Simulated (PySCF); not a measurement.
# C2H7NOSi: NMR shifts and electronic excitations

Wanted: the NMR shifts and electronic excitations of C2H7NOSi (`CC(=O)[SiH2]N`), by calculation.

Computed with PySCF 2.14.0, with density-fitted response routines of our own, on a single molecule in the gas phase. Atoms count from 0, in the outputs and in this text.

## Step 1: The starting structure

12 atoms, charge 0, multiplicity 1; geometry from: GFN2-xTB, normal-mode sample at 300 K. It lies 1.42 eV above the xTB minimum.

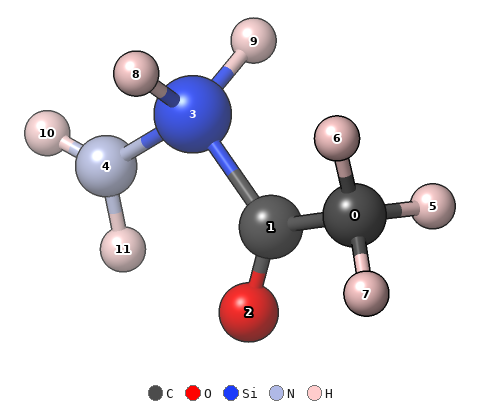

The starting geometry (carbon dark grey, oxygen red, silicon blue, nitrogen light blue, hydrogen pink), atoms numbered.

## Step 2: Chemical shifts: PBE0/pcSseg-1

What the job is given:

```
{"job": {"kind": "nmr", "xc": "PBE0", "basis": "pcSseg-1"}, "charge": 0, "multiplicity": 1}
C     -1.950926     0.177483     0.331840
C     -0.512645     0.579945    -0.031915
O     -0.200389     1.739988     0.027953
Si     0.773298    -0.712807    -0.311997
N      2.202309     0.199131    -0.566170
H     -2.459912     0.271816    -0.833051
H     -1.937737    -0.943919     0.747338
H     -2.528503     0.979451     1.088853
H      0.932134    -1.518606     0.889019
H      0.524907    -1.443051    -1.514366
H      3.150986    -0.096847    -0.724586
H      2.049319     1.324129    -0.707233
```

Level: GIAO PBE0/pcSseg-1 NMR shielding, non-relativistic, gas phase.

Output:

```text
coarse grid: 10288 points
cycle   1  E = -499.2791063828  dE =  3.337e-01  |g| = 8.113e-01  |ddm| = 2.976e+00
cycle   2  E = -498.7975410562  dE =  4.816e-01  |g| = 1.733e+00  |ddm| = 2.302e+00
cycle   3  E = -499.4072704505  dE = -6.097e-01  |g| = 1.850e-01  |ddm| = 1.819e+00
cycle   4  E = -499.4131919474  dE = -5.921e-03  |g| = 9.270e-02  |ddm| = 2.097e-01
cycle   5  E = -499.4148943057  dE = -1.702e-03  |g| = 1.400e-02  |ddm| = 8.175e-02
cycle   6  E = -499.4149403939  dE = -4.609e-05  |g| = 4.996e-03  |ddm| = 1.738e-02
cycle   7  E = -499.4149459126  dE = -5.519e-06  |g| = 1.341e-03  |ddm| = 5.106e-03
final grid: 94152 points
cycle   8  E = -499.4523786561  dE =  1.283e-06  |g| = 1.199e-02  |ddm| = 1.623e-02
cycle   9  E = -499.4522938170  dE =  8.484e-05  |g| = 2.442e-02  |ddm| = 2.355e-02
cycle  10  E = -499.4524052396  dE = -1.114e-04  |g| = 1.584e-03  |ddm| = 1.615e-02
cycle  11  E = -499.4524057665  dE = -5.269e-07  |g| = 1.504e-04  |ddm| = 1.388e-03
cycle  12  E = -499.4524057707  dE = -4.217e-09  |g| = 7.307e-05  |ddm| = 2.327e-04
cycle  13  E = -499.4524057720  dE = -1.276e-09  |g| = 1.975e-05  |ddm| = 8.405e-05
cycle  14  E = -499.4524057721  dE = -9.607e-11  |g| = 4.972e-06  |ddm| = 2.103e-05
converged SCF energy = -499.4524057721

GIAO shielding tensors (ppm)
atom      isotropic    diamagn.    paramagn.     s11        s22        s33       span
  0 C      120.152     253.219    -133.067     98.348    110.018    152.091     53.744
  1 C      -52.284     253.519    -305.803   -157.127   -106.061    106.337    263.463
  2 O     -485.518     401.275    -886.792  -1347.437   -491.723    382.606   1730.043
  3 Si     420.015     880.959    -460.944    375.407    399.652    484.988    109.581
  4 N      258.068     319.312     -61.244    213.869    230.663    329.671    115.802
  5 H       25.728      24.796       0.932     23.950     24.873     28.361      4.411
  6 H       25.981      27.552      -1.572     23.958     26.691     27.293      3.335
  7 H       25.302      25.427      -0.125     22.957     24.001     28.948      5.992
  8 H       26.661      29.930      -3.270     22.374     25.845     31.763      9.389
  9 H       26.703      30.289      -3.585     22.162     25.884     32.065      9.902
 10 H       31.101      29.885       1.216     23.368     27.058     42.875     19.507
 11 H       27.503      27.454       0.049     19.280     25.848     37.381     18.101
```

Wall time 25 s (1 thread, shared host).

The references, computed at this level on geometries of the same kind, shield at (ppm): ¹H TMS 31.72, ¹³C TMS 186.9, ²⁹Si TMS 349.2, ¹⁵N NH3 267.7, ¹⁷O H2O 336.1. Their shielding less the atom's gives the shift. The references are single molecules in the gas phase, so shifts against H2O, NH3 or PH3 are not on the usual liquid scales. Each atom is listed at this fixed geometry, with no averaging over motion; a spectrum would average atoms that exchange fast.

```csv
atoms,environment,σ (ppm),δ (ppm)
C1,carbonyl carbon,-52.3,239.2
C0,methyl carbon α to a carbonyl,120.2,66.8
H7,hydrogen on a methyl carbon α to a carbonyl,25.30,6.41
H5,hydrogen on a methyl carbon α to a carbonyl,25.73,5.99
H6,hydrogen on a methyl carbon α to a carbonyl,25.98,5.74
H8,"hydrogen on a silicon bonded to C, N",26.66,5.06
H9,"hydrogen on a silicon bonded to C, N",26.70,5.01
H11,hydrogen on a nitrogen bonded to Si,27.50,4.21
H10,hydrogen on a nitrogen bonded to Si,31.10,0.62
O2,carbonyl oxygen,-485.5,821.6
Si3,"silicon bonded to C, N, 2 H",420.0,-70.9
N4,"nitrogen bonded to Si, 2 H",258.1,9.7
```

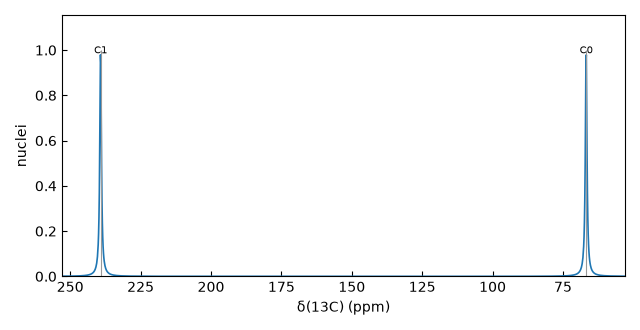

¹³C lines at the computed shifts, without couplings. Lines are broadened to a width of 0.69 ppm (Lorentzian).

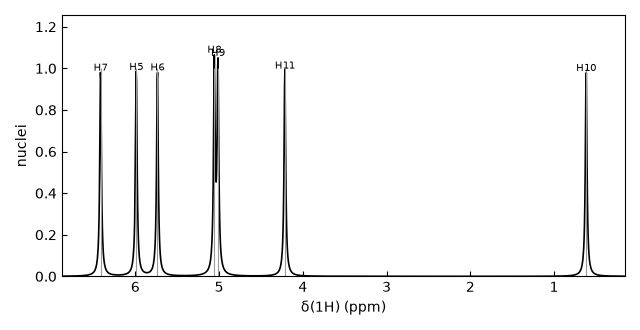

¹H lines at the computed shifts, without couplings. Lines are broadened to a width of 0.02 ppm (Lorentzian).

The run also stored atomic charges by several schemes (e):

```csv
atoms,Mulliken,IAO,Hirshfeld,ESP fit
C0,-0.38,-0.38,-0.10,-0.64
C1,-0.01,0.12,0.07,0.51
O2,-0.35,-0.38,-0.21,-0.44
Si3,0.74,0.88,0.35,0.70
N4,-0.70,-0.84,-0.33,-1.08
```

ESP fit charges:

```csv
atom,value (e)
C0,-0.64
C1,0.51
O2,-0.44
Si3,0.70
N4,-1.08
H5,0.15
H6,0.14
H7,0.21
H8,-0.14
H9,-0.18
H10,0.44
H11,0.34
```

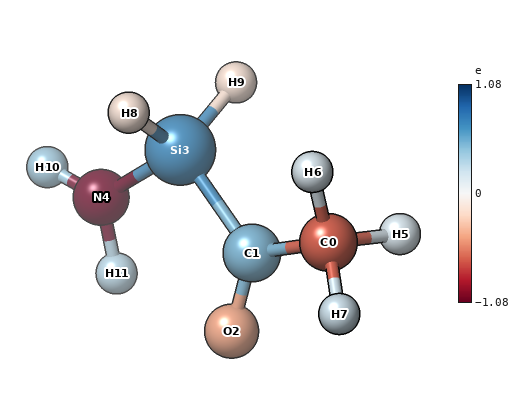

ESP fit charges, as colours on the atoms.

Mayer bond orders: C0–C1 0.94, C1–O2 1.94, C1–Si3 0.83, Si3–N4 1.09.

## Step 3: Excited states and response: wB97X-D/def2-SVPD

Same as in step 2 but for these lines:

```diff
@@ -1,2 +1,2 @@
-{"job": {"kind": "nmr", "xc": "PBE0", "basis": "pcSseg-1"}, "charge": 0, "multiplicity": 1}
+{"job": {"kind": "uv", "xc": "wB97X-D", "basis": "def2-SVPD", "nstates": 5, "ntriplets": 2}, "charge": 0, "multiplicity": 1}
 C     -1.950926     0.177483     0.331840
```

Method: TDDFT wB97X-D/def2-SVPD, vertical, gas phase, core orbitals frozen in the response.

Output:

```text
coarse grid: 10288 points
cycle   1  E = -499.3240538161  dE =  3.110e-01  |g| = 8.321e-01  |ddm| = 3.899e+00
cycle   2  E = -499.1290394486  dE =  1.950e-01  |g| = 1.348e+00  |ddm| = 1.884e+00
cycle   3  E = -499.4754838858  dE = -3.464e-01  |g| = 8.695e-02  |ddm| = 1.114e+00
cycle   4  E = -499.4767535412  dE = -1.270e-03  |g| = 5.788e-02  |ddm| = 1.394e-01
cycle   5  E = -499.4774859758  dE = -7.324e-04  |g| = 8.164e-03  |ddm| = 7.005e-02
cycle   6  E = -499.4775146284  dE = -2.865e-05  |g| = 2.770e-03  |ddm| = 2.348e-02
cycle   7  E = -499.4775180341  dE = -3.406e-06  |g| = 1.077e-03  |ddm| = 7.856e-03
final grid: 94152 points
cycle   8  E = -499.5490996454  dE = -5.896e-05  |g| = 5.132e-03  |ddm| = 9.189e-02
cycle   9  E = -499.5490997708  dE = -1.253e-07  |g| = 5.413e-03  |ddm| = 1.631e-02
cycle  10  E = -499.5491058671  dE = -6.096e-06  |g| = 7.427e-04  |ddm| = 4.771e-03
cycle  11  E = -499.5491059563  dE = -8.918e-08  |g| = 5.242e-04  |ddm| = 1.638e-03
cycle  12  E = -499.5491060178  dE = -6.147e-08  |g| = 8.188e-05  |ddm| = 6.322e-04
cycle  13  E = -499.5491060208  dE = -3.059e-09  |g| = 2.568e-05  |ddm| = 2.198e-04
cycle  14  E = -499.5491060213  dE = -4.484e-10  |g| = 9.489e-06  |ddm| = 8.979e-05
converged SCF energy = -499.5491060213

Static polarisability (au): isotropic 65.870, principal 55.203 67.525 74.883

Singlet excitations
state   eV       nm        f      main configurations
  1   3.5639    347.9   0.00033   H->L 0.74, H-1->L 0.24
  2   5.1268    241.8   0.00546   H-1->L 0.75, H->L 0.24
  3   6.0994    203.3   0.01525   H-1->L+1 0.63, H->L+1 0.27
  4   6.6032    187.8   0.01489   H->L+1 0.41, H->L+2 0.18, H-1->L+1 0.18
  5   6.7249    184.4   0.00184   H->L+2 0.55, H->L+1 0.20, H-1->L+2 0.11

Triplet excitations (Tamm-Dancoff, eV): 2.9657 5.0198
```

Wall time 31 s (1 thread, shared host).

The orbitals next to the gap, with their largest atomic shares:

```csv
orbital,eV,atoms
HOMO−3,-12.34,"Si3 27 %, H8 25 %, N4 12 %"
HOMO−2,-11.94,"O2 32 %, C0 18 %, C1 13 %"
HOMO−1,-8.98,"N4 51 %, O2 14 %, Si3 12 %"
HOMO,-8.92,"O2 38 %, N4 17 %, C1 12 %"
LUMO,0.49,"C1 38 %, O2 31 %, Si3 11 %"
LUMO+1,1.91,"Si3 30 %, N4 10 %, H8 10 %"
LUMO+2,2.00,"Si3 28 %, C0 22 %, H5 12 %"
```

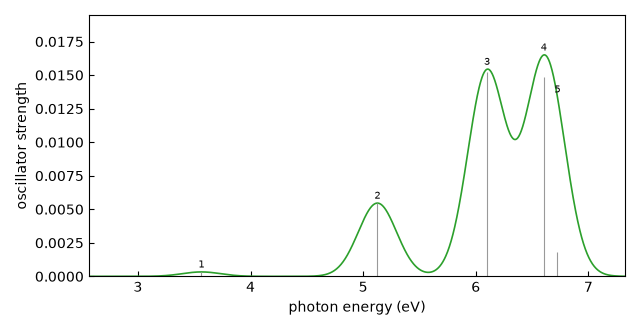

Absorption spectrum from the 5 singlet states computed; above the last one it falls off for lack of states. Lines are broadened to a width of 0.40 eV (Gaussian).

Further results of this job:

```csv
property,computed
dipole moment (D),1.80
polarisability (Å³),9.76
HOMO–LUMO gap (eV),9.41
−ε(HOMO) (eV),8.92
```

## Step 4: What came out

```
                                quantity                                         value
  ¹³C shifts against TMS (PBE0/pcSseg-1)                               239.2, 66.8 ppm
   ¹H shifts against TMS (PBE0/pcSseg-1)  6.41, 5.99, 5.74, 5.06, 5.01, 4.21, 0.62 ppm
  ¹⁷O shifts against H2O (PBE0/pcSseg-1)                                     821.6 ppm
 ²⁹Si shifts against TMS (PBE0/pcSseg-1)                                     -70.9 ppm
  ¹⁵N shifts against NH3 (PBE0/pcSseg-1)                                       9.7 ppm
      lowest singlet (wB97X-D/def2-SVPD)                   3.56 eV (348 nm), f = 0.000
brightest single state of those computed                   state 3, 6.10 eV, f = 0.015
                          lowest triplet                                       2.97 eV
```

In words: Shifts at one fixed geometry are not the observed spectrum, which averages over the motion. At PBE0/pcSseg-1: The widest tensor belongs to O2: span 1730 ppm, with a paramagnetic part of -887 ppm. The first singlet state (HOMO→LUMO 0.74, HOMO−1→LUMO 0.24) lies at 3.56 eV and is dark; of the 5 states computed, the strongest absorption comes from state 3 at 6.10 eV. The lowest triplet lies 0.60 eV below the lowest singlet (triplets in Tamm-Dancoff, singlets in full TDDFT).
